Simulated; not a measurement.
```xyz
7
charge 1, multiplicity 1
O     0.4205    0.2123   -0.9243
Si   -0.4317   -0.2469    0.6047
F     0.6051   -1.2430    1.2033
Cl   -0.5787    1.4935    1.5238
H     0.8867   -0.4341   -1.4817
H     0.7523    1.1138   -1.0710
H    -1.6541   -0.8956    0.1450
```

Describe the molecule in this file.

Formula ClFH3OSi(+). This geometry has C1 symmetry. Coordination, clear cases only: 1 Si tetrahedral.

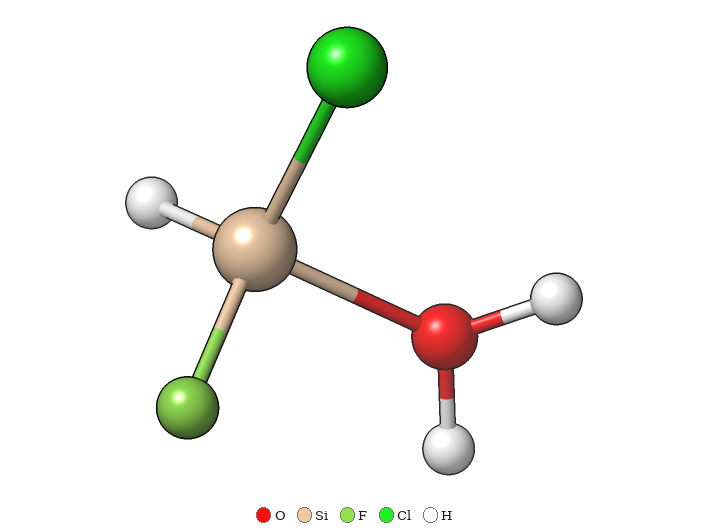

Simulated data, not a measurement (program: the program).

The wB97M-V/def2-TZVPP run behind this (7 atoms in its input) took 11 s on 2 threads of Arm Neoverse V1. The host was shared, and the program was a development build.
